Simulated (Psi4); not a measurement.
**Single-point calculation, with input and output: CClF2NSi**

CClF2NSi, SMILES N#C[Si](F)(F)Cl, computed with MP2/def2-TZVPP, RHF (Psi4 1.11).

The run did not end well. The geometry comes from this level: PBE0-D4/def2-TZVP.

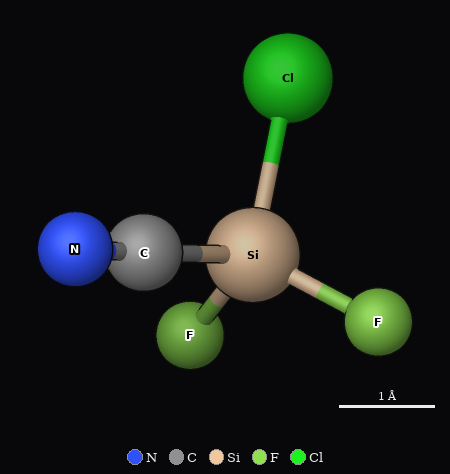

**Figure 1.** The structure (ball-and-stick view, seen at a tilt).

Input (calc.inp)
```
memory 1600 mb

molecule {
  0 1
  N      1.925400    -1.092200     1.077400
  C      1.030100    -0.609300     0.540000
  Si    -0.394400     0.176700    -0.290300
  F     -1.487900    -0.920300    -0.527700
  F      0.087600     0.719200    -1.679000
  Cl    -1.118900     1.661900     0.833400
  symmetry c1
}

set globals {
  basis def2-TZVPP
  reference rhf
  scf_type df
  num_frozen_docc 14
  diis false
  scf_initial_accelerator none
  maxiter 80
}

E, wfn = energy('mp2', return_wfn=True)
print_variables()
```

Launched with:
```bash
psi4 -n 1 calc.inp calc.out
```

Log
```
Psi4 1.11 release

   => Loading Basis Set <=

    Name: DEF2-TZVPP
    Role: ORBITAL
    Keyword: BASIS

         ---------------------------------------------------------
                                   SCF
                              RHF Reference
                        1 Threads,   1525 MiB Core
         ---------------------------------------------------------

  ==> Geometry <==

    Molecular point group: c1
    Full point group: C1

    Geometry (in Angstrom), charge = 0, multiplicity = 1:

       Center              X                  Y                   Z               Mass
    ------------   -----------------  -----------------  -----------------  -----------------
         N            2.220341114848    -1.380763807680     1.072165668021    14.003074004430
         C            1.325041114848    -0.897863807680     0.534765668021    12.000000000000
         SI          -0.099458885152    -0.111863807680    -0.295534331979    27.976926534650
         F           -1.192958885152    -1.208863807680    -0.532934331979    18.998403162730
         F            0.382541114848     0.430636192320    -1.684234331979    18.998403162730
         CL          -0.823958885152     1.373336192320     0.828165668021    34.968852682000

  Running in c1 symmetry.

  Rotational constants: A =      0.09481  B =      0.06313  C =      0.05244 [cm^-1]
  Rotational constants: A =   2842.36767  B =   1892.49651  C =   1572.24087 [MHz]
  Nuclear repulsion =  351.977762816507550

  Charge       = 0
  Multiplicity = 1
  Electrons    = 62
  Nalpha       = 31
  Nbeta        = 31

  ==> Algorithm <==

  SCF Algorithm Type is DF.
  DIIS disabled.
  MOM disabled.
  Fractional occupation disabled.
  Guess Type is SAD.
  Energy threshold   = 1.00e-08
  Density threshold  = 1.00e-08
  Integral threshold = 1.00e-12

  ==> Primary Basis <==

  Basis Set: DEF2-TZVPP
    Blend: DEF2-TZVPP
    Number of shells: 72
    Number of basis functions: 208
    Number of Cartesian functions: 240
    Spherical Harmonics?: true
    Max angular momentum: 3

   => Loading Basis Set <=

    Name: (DEF2-TZVPP AUX)
    Role: JKFIT
    Keyword: DF_BASIS_SCF

  ==> Integral Setup <==

  DFHelper Memory: AOs need 0.178 GiB; user supplied 1.118 GiB.
  SCF_SUBTYPE=INCORE selected. In-core MEM_DF algorithm will be used.
  Using in-core AOs.

  ==> MemDFJK: Density-Fitted J/K Matrices <==

    J tasked:                   Yes
    K tasked:                   Yes
    wK tasked:                   No
    Memory [MiB]:              1144
    Algorithm:                 Core
    Schwarz Cutoff:           1E-12
    Mask sparsity (%):       8.1731
    Fitting Condition:        1E-10

   => Auxiliary Basis Set <=

  Basis Set: (DEF2-TZVPP AUX)
    Blend: DEF2-UNIVERSAL-JKFIT
    Number of shells: 176
    Number of basis functions: 562
    Number of Cartesian functions: 678
    Spherical Harmonics?: true
    Max angular momentum: 4

  Minimum eigenvalue in the overlap matrix is 4.8582239980E-04.
  Reciprocal condition number of the overlap matrix is 8.5891269685E-05.
    Using symmetric orthogonalization.

  ==> Pre-Iterations <==

  SCF Guess: Superposition of Atomic Densities via on-the-fly atomic UHF (no occupation information).

   -------------------------
    Irrep   Nso     Nmo
   -------------------------
     A        208     208
   -------------------------
    Total     208     208
   -------------------------

  ==> Iterations <==

                           Total Energy        Delta E     RMS |[F,P]|

   @DF-RHF iter SAD: -1038.75966828534524   -1.03876e+03   0.00000e+00
   @DF-RHF iter   1: -1039.87173681700801   -1.11207e+00   2.61297e-03
   @DF-RHF iter   2: -1039.92419971665686   -5.24629e-02   1.93866e-03
   @DF-RHF iter   3: -1039.93704562971584   -1.28459e-02   1.66954e-03
   @DF-RHF iter   4: -1039.94228530540067   -5.23968e-03   1.51279e-03
   @DF-RHF iter   5: -1039.94554189693281   -3.25659e-03   1.44407e-03
   @DF-RHF iter   6: -1039.94761468498746   -2.07279e-03   1.37101e-03
   @DF-RHF iter   7: -1039.94937486765957   -1.76018e-03   1.34789e-03
   @DF-RHF iter   8: -1039.95082657927514   -1.45171e-03   1.29381e-03
   @DF-RHF iter   9: -1039.95221514403806   -1.38856e-03   1.28078e-03
[... 61 lines of further cycles ...]
   @DF-RHF iter  71: -1039.97913220003829   -7.15848e-05   2.82914e-04
   @DF-RHF iter  72: -1039.97920008977212   -6.78897e-05   2.75034e-04
   @DF-RHF iter  73: -1039.97926491591579   -6.48261e-05   2.69154e-04
   @DF-RHF iter  74: -1039.97932640368481   -6.14878e-05   2.61698e-04
   @DF-RHF iter  75: -1039.97938510442646   -5.87007e-05   2.56059e-04
   @DF-RHF iter  76: -1039.97944078906448   -5.56846e-05   2.49002e-04
   @DF-RHF iter  77: -1039.97949393921863   -5.31502e-05   2.43598e-04
   @DF-RHF iter  78: -1039.97954436441091   -5.04252e-05   2.36916e-04
   @DF-RHF iter  79: -1039.97959248556458   -4.81212e-05   2.31739e-04
   @DF-RHF iter  80: -1039.97963814477339   -4.56592e-05   2.25413e-04

PsiException: Could not converge SCF iterations in 80 iterations.

  Failed to converge.

psi4.driver.p4util.exceptions.SCFConvergenceError: Could not converge SCF iterations in 80 iterations.

Printing out the relevant lines from the Psithon --> Python processed input file:
    core.set_global_option("SCF_TYPE", "df")
    core.set_global_option("NUM_FROZEN_DOCC", 14)
    core.set_global_option("DIIS", "false")
    core.set_global_option("SCF_INITIAL_ACCELERATOR", "none")
    core.set_global_option("MAXITER", 80)
--> E, wfn = energy('mp2', return_wfn=True)
    print_variables()

!------------------------------------------------------!
!                                                      !
!  Could not converge SCF iterations in 80 iterations. !
!                                                      !
!------------------------------------------------------!

    Psi4 run time: 0:00:13.70
```

Outcome

```csv
quantity,value
outcome,not converged
hardware,"1 thread of AMD EPYC (Zen 4), 24 GiB of memory available, shared host"
wall time,15 s
peak memory,0.42 GiB
```

The run did not converge: “Could not converge SCF iterations in 80 iterations.” Its last values are not results.
